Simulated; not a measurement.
## Abstraction of F: C4H9F + BF2 → C4H9 + BF3

Gas-phase species: C4H9F (1-fluorobutane) `CCCCF`, singlet; BF2 `F[B]F`, doublet; C4H9 (1-butyl radical) `[CH2]CCC`, doublet; BF3 (boron trifluoride) `FB(F)F`, singlet. A radical takes F: the energy is the difference in strength between the C–F bond broken and the B–F bond made.

Shapes, held fixed at every level: PBE0-D4/def2-TZVP. Flexible molecules stand in one conformer, not always the lowest. Programs: an electronic-structure code. The zero-point and thermal change to 298 K, harmonic and unscaled (PBE0-D4/def2-TZVP), is -7.3 kJ/mol.

```
                level                    kind  ΔH(298 K) (kJ/mol)  less CCSD(T)/def2-SVP
         MP2/def2-SVP     perturbation theory              -252.0                   +0.5
       MP2/def2-TZVPP     perturbation theory              -239.9                  +12.6
 r2SCAN-D4/def2-TZVPP                meta-GGA              -241.8                  +10.7
r2SCAN0-D4/def2-TZVPP           global hybrid              -248.9                   +3.6
   wB97M-V/def2-TZVPP  range-separated hybrid              -242.3                  +10.2
   wB97X-V/def2-TZVPP  range-separated hybrid              -234.1                  +18.4
     CCSD(T)/def2-SVP   coupled cluster or CI              -252.5                    0.0
```

The highest level, CCSD(T)/def2-SVP, gives ΔH(298 K) = -252.5 kJ/mol; the levels span -252.5 to -234.1. The column of differences is taken from that level and isn't an error. No measured value is set beside it here. Open shells run unrestricted.

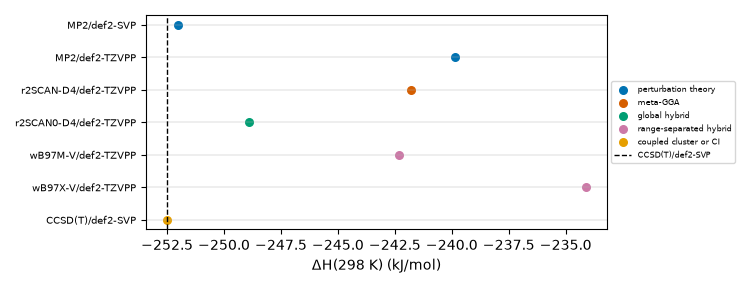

The values of the table, level by level.

Run times: 28 timed runs behind this (inputs of 3 to 14 atoms) needed 0.35 s to 5.5 min of wall time each (median 6 s), on 2 to 4 threads of Arm Neoverse V1 or Intel Xeon 6975P-C (where recorded). For example: r2SCAN0-D4/def2-TZVPP single point (4 runs), 0.55 to 7.5 s each; PBE0-D4/def2-TZVP vibrational analysis (4 runs), 5.5 s to 3.5 min each. The times give a sense of scale, and aren't a controlled comparison. Some hosts were shared with other jobs. The program was a development build.
